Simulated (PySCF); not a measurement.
**What a change does: NMR shielding calculation on LaCl3**

System: LaCl3.
Method of the first run: GIAO KT2/pcSseg-1 La:def2-TZVP NMR shielding, non-relativistic Hamiltonian with scalar-relativistic core potentials on the heavy atoms, gas phase (PySCF 2.14.0).

The geometry comes from this level: PBE0-D3(BJ)/def2-SVP. Text and figures count atoms from 1; the logs count them from 0 in places.

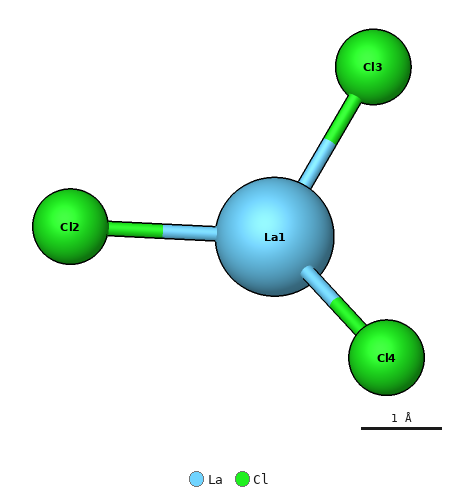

**Figure 1.** The structure as given in the input (ball-and-stick view, seen at a tilt; atoms are numbered from 1 in the order of the input). Sticks mark near contacts. Bond lengths as drawn: Cl–La 2.59 to 2.60 Å.

Input, the first run:
```
{"job": {"kind": "nmr", "xc": "KT2", "basis": {"default": "pcSseg-1", "La": "def2-TZVP"}, "pop": false}, "charge": 0, "multiplicity": 1}
La     0.037330    -0.002554     0.344319
Cl     2.592393     0.013485    -0.162441
Cl    -1.318643     2.158747    -0.091115
Cl    -1.311070    -2.169678    -0.090764
```

The first line tells a small driver script what to run in PySCF; the rest is the geometry in Å.

Hardware: 1 CPU thread, shared host.

Output (the first run):
```
coarse grid: 28008 points
cycle   1  E = -1422.4701752068  dE = -6.201e+00  |g| = 6.565e-01  |ddm| = 1.203e+01
cycle   2  E = -1422.4555399697  dE =  1.464e-02  |g| = 6.668e-01  |ddm| = 1.999e+00
cycle   3  E = -1422.5833904421  dE = -1.279e-01  |g| = 1.897e-01  |ddm| = 1.073e+00
cycle   4  E = -1422.5934958870  dE = -1.011e-02  |g| = 5.830e-02  |ddm| = 2.547e-01
cycle   5  E = -1422.5945234589  dE = -1.028e-03  |g| = 1.173e-02  |ddm| = 8.339e-02
cycle   6  E = -1422.5945690070  dE = -4.555e-05  |g| = 2.588e-03  |ddm| = 1.726e-02
cycle   7  E = -1422.5945708447  dE = -1.838e-06  |g| = 3.327e-04  |ddm| = 2.631e-03
final grid: 51192 points
cycle   8  E = -1422.5940289653  dE = -3.797e-07  |g| = 7.684e-04  |ddm| = 3.007e-03
cycle   9  E = -1422.5940285172  dE =  4.481e-07  |g| = 1.422e-03  |ddm| = 2.280e-03
cycle  10  E = -1422.5940291226  dE = -6.054e-07  |g| = 1.924e-04  |ddm| = 1.655e-03
cycle  11  E = -1422.5940291350  dE = -1.236e-08  |g| = 1.945e-05  |ddm| = 2.484e-04
cycle  12  E = -1422.5940291350  dE = -8.072e-11  |g| = 1.020e-05  |ddm| = 2.836e-05
converged SCF energy = -1422.5940291350

GIAO shielding tensors (ppm)
atom      isotropic    diamagn.    paramagn.     s11        s22        s33       span
  0 La         nan         nan         nan        nan        nan        nan        nan
  1 Cl     392.726    1150.755    -758.029   -154.526    334.390    998.313   1152.838
  2 Cl     377.501    1150.760    -773.259   -194.819    329.411    997.910   1192.729
  3 Cl     378.689    1150.760    -772.071   -191.539    329.694    997.911   1189.450
```

The input of the second run differs as follows (lines with − go, lines with + come):
```diff
-"xc": "KT2"
+"xc": "PBE0"
-"pop": false
```

What does this change do to the results?

The total energies belong to different methods, so their difference says nothing on which is more stable or more accurate. The HOMO goes from −7.71 to −8.97 eV. The LUMO goes from −3.59 to −2.88 eV. The dipole moment goes from 3.21 to 3.41 D. Of all shieldings, the largest change is that of Cl2, by +53.8 ppm. The functional changes from KT2 to PBE0. Exact exchange removes part of the self-interaction error of semilocal functionals, which pushes filled and empty levels apart. The SCF takes 11 iterations against 12.

Output (the second run):
```
coarse grid: 28008 points
cycle   1  E = -1411.8742657765  dE = -6.399e+00  |g| = 4.948e-01  |ddm| = 1.219e+01
cycle   2  E = -1411.9073535764  dE = -3.309e-02  |g| = 3.702e-01  |ddm| = 1.226e+00
cycle   3  E = -1411.9392602030  dE = -3.191e-02  |g| = 3.770e-02  |ddm| = 4.277e-01
cycle   4  E = -1411.9393776433  dE = -1.174e-04  |g| = 2.172e-02  |ddm| = 6.288e-02
cycle   5  E = -1411.9395243135  dE = -1.467e-04  |g| = 5.994e-03  |ddm| = 3.399e-02
cycle   6  E = -1411.9395347202  dE = -1.041e-05  |g| = 1.439e-03  |ddm| = 6.606e-03
cycle   7  E = -1411.9395352567  dE = -5.365e-07  |g| = 9.719e-05  |ddm| = 1.260e-03
final grid: 51192 points
cycle   8  E = -1411.9392007039  dE = -2.119e-07  |g| = 2.045e-04  |ddm| = 1.596e-03
cycle   9  E = -1411.9392007039  dE = -6.708e-11  |g| = 2.069e-04  |ddm| = 4.020e-04
cycle  10  E = -1411.9392007138  dE = -9.913e-09  |g| = 3.393e-05  |ddm| = 2.276e-04
cycle  11  E = -1411.9392007142  dE = -3.358e-10  |g| = 8.061e-06  |ddm| = 4.939e-05
converged SCF energy = -1411.9392007142

GIAO shielding tensors (ppm)
atom      isotropic    diamagn.    paramagn.     s11        s22        s33       span
  0 La         nan         nan         nan        nan        nan        nan        nan
  1 Cl     446.501    1148.783    -702.282    -65.416    368.534   1036.384   1101.800
  2 Cl     429.728    1148.779    -719.051   -106.976    359.837   1036.324   1143.300
  3 Cl     430.963    1148.780    -717.817   -103.736    360.352   1036.272   1140.008
```

The two runs side by side:

| quantity | the first run | the second run |
| --- | --- | --- |
| outcome | converged | converged |
| total energy (hartree) | −1422.594029 | −1411.939201 |
| HOMO (eV) | −7.71 | −8.97 |
| LUMO (eV) | −3.59 | −2.88 |
| dipole moment (D) | 3.21 | 3.41 |
| shielding of Cl2 (ppm) | 392.7 | 446.5 |
| shielding of Cl3 (ppm) | 377.5 | 429.7 |
| shielding of Cl4 (ppm) | 378.7 | 431.0 |
| SCF iterations | 12 | 11 |
| basis functions | 112 | 112 |
| wall time (shared host) | 7.7 s | 5.9 s |

For both runs: Spin–orbit coupling is left out, which matters for the heavy atoms.
